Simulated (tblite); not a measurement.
# AlBN2H3Cl (SMILES [NH2][Al]1[NH][B]1Cl) at GFN1-xTB

What is the energy change on altering one bond length of AlBN2H3Cl at GFN1-xTB? 

The results are computed with tblite 0.8.0.

**1. Starting point**

AlBN2H3Cl: 8 atoms, total charge 0, spin state singlet. SMILES: `[NH2][Al]1[NH][B]1Cl`. Geometry: a GFN2-xTB relaxation, a rough one for these elements and not checked as a minimum. This is one conformer, not always the lowest.

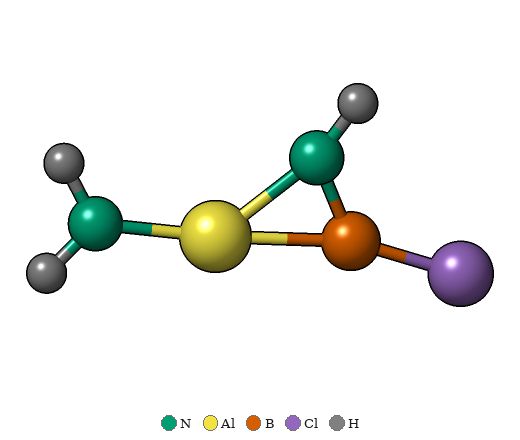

The structure, seen from a chosen angle (nitrogen teal, aluminium yellow, boron orange, chlorine purple, hydrogen grey).

**2. Energy and forces at GFN1-xTB**

Input file job.py:

```python
# GFN1-xTB energy and gradient with ASE
import json
import numpy as np
from ase import Atoms
from ase.units import Bohr
from tblite.ase import TBLite
from ase.units import kJ, mol as mol_
from ase.units import Debye

molecule = Atoms(["N", "Al", "N", "B", "Cl", "H", "H", "H"], positions=Bohr * np.array([
    [-0.870899, 3.753128, 0.953896],
    [0.314866, 0.621928, 0.718568],
    [-0.286294, -2.065433, -1.545985],
    [1.453672, -2.936445, 0.271459],
    [2.880850, -5.820092, 0.603730],
    [-2.332017, 4.440800, -0.084527],
    [-0.231510, 5.170763, 2.073181],
    [-0.928668, -3.164649, -2.990322],
]))
start = molecule.get_positions()

molecule.calc = TBLite(
    method="GFN1-xTB",
    charge=0,
    accuracy=0.1,
    spin_polarization=1.0,
    verbosity=0,
)
print(f"Energy: {molecule.get_potential_energy() / (kJ / mol_):.6f} kJ/mol")
print(f"Dipole: {np.linalg.norm(molecule.get_dipole_moment()) / Debye:.4f} D")
print("Charges:", np.round(molecule.get_charges(), 4))
print("Forces (eV/angstrom):")
for a, F in zip(molecule, molecule.get_forces()):
    print(f"{a.symbol:<2} {F[0]:11.6f} {F[1]:11.6f} {F[2]:11.6f}")
json.dump(dict(energy=molecule.get_potential_energy(), forces=molecule.get_forces().tolist(), dipole=molecule.get_dipole_moment().tolist(), charges=molecule.get_charges().tolist(),
               symbols=molecule.get_chemical_symbols(), start=start.tolist(), final=molecule.positions.tolist()), open("results.json", "w"))
```

Started as:

```
$ python job.py
```

Standard output:

```text
Energy: -39375.629279 kJ/mol
Dipole: 2.6582 D
Charges: [-0.5791  0.3615 -0.5244  0.3055 -0.1762  0.2114  0.2065  0.1948]
Forces (eV/angstrom):
N    -0.808000    1.113811   -0.353627
Al    1.446393   -0.310496    1.624840
N    -0.682699   -0.518603   -1.154326
B    -0.893210    1.359435   -0.446597
Cl    0.629664   -1.120377    0.220479
H     0.116647   -0.018655    0.063011
H     0.003757   -0.232842   -0.067483
H     0.187447   -0.272272    0.113702
```

It took 0.26 s on 1 thread of Intel Xeon at 2.50GHz (Skylake/Cascade Lake), shared host.

**3. The distorted shape**

Input file xtb_job.py:

```python
import json
import numpy as np
from ase import Atom, Atoms
from tblite.ase import TBLite
from ase.units import kcal, mol as mol_
from ase.units import Debye

system = Atoms([
    Atom("N", (-0.074238, 1.804107, 0.779554)),
    Atom("Al", (0.553242, 0.147147, 0.655024)),
    Atom("N", (0.235122, -1.274943, -0.543326)),
    Atom("B", (1.155872, -1.735863, 0.418424)),
    Atom("Cl", (1.911102, -3.261823, 0.594254)),
    Atom("H", (-1.234050, 2.349970, -0.044730)),
    Atom("H", (0.264112, 2.554287, 1.371854)),
    Atom("H", (-0.104808, -1.856623, -1.307636)),
])
start = system.get_positions()

system.calc = TBLite(
    method="GFN1-xTB",
    charge=0,
    accuracy=0.1,
    spin_polarization=1.0,
    verbosity=0,
)
print(f"E: {system.get_potential_energy() / (kcal / mol_):.6f} kcal/mol")
print(f"Dipole: {np.linalg.norm(system.get_dipole_moment()) / Debye:.4f} D")
for a, q in zip(system, system.get_charges()):
    print(f"{a.symbol}{a.index + 1} {q:+.4f}")
print("Forces (eV/angstrom):")
for a, F in zip(system, system.get_forces()):
    print(f"{a.symbol:<2} {F[0]:11.6f} {F[1]:11.6f} {F[2]:11.6f}")
json.dump(dict(energy=system.get_potential_energy(), forces=system.get_forces().tolist(), dipole=system.get_dipole_moment().tolist(), charges=system.get_charges().tolist(),
               symbols=system.get_chemical_symbols(), start=start.tolist(), final=system.positions.tolist()), open("results.json", "w"))
```

Started as:

```
$ python xtb_job.py
```

Standard output:

```text
E: -9364.496388 kcal/mol
Dipole: 1.9886 D
N1 -0.4955
Al2 +0.3391
N3 -0.5214
B4 +0.3131
Cl5 -0.1708
H6 +0.1285
H7 +0.2113
H8 +0.1957
Forces (eV/angstrom):
N    -3.812635    2.096120   -2.636419
Al    1.261228   -0.081401    1.535167
N    -0.587035   -0.528273   -1.034904
B    -0.932089    1.185418   -0.600874
Cl    0.606884   -1.034836    0.240673
H     3.579839   -1.474943    2.589566
H    -0.312985    0.100135   -0.229066
H     0.196792   -0.262219    0.135857
```

Run time: 0.29 s. Hardware: 1 thread of Intel Xeon at 2.50GHz (Skylake/Cascade Lake), shared host.

**4. Results**

At GFN1-xTB:

| quantity | value |
| --- | --- |
| first shape: total energy | -14.99739 Eh |
| first shape: dipole moment | 2.66 D |
| first shape: largest force on an atom | 2.197 eV/Å |
| distorted shape: total energy | -14.92327 Eh |
| distorted shape: dipole moment | 1.99 D |
| distorted shape: largest force on an atom | 5.087 eV/Å |
| energy change with the N1–H6 bond stretched from 1.016 to 1.524 Å | 2.017 eV |

With the N1–H6 bond stretched from 1.016 to 1.524 Å the energy rises by 2.02 eV (195 kJ/mol). The first shape isn't relaxed at this level, so the change isn't measured from a minimum. The largest force (first shape) is 2.20 eV/Å: the shape isn't a stationary point for this species at this level. Mulliken charges (distorted shape) run from -0.52 on N3 to +0.34 on Al2.
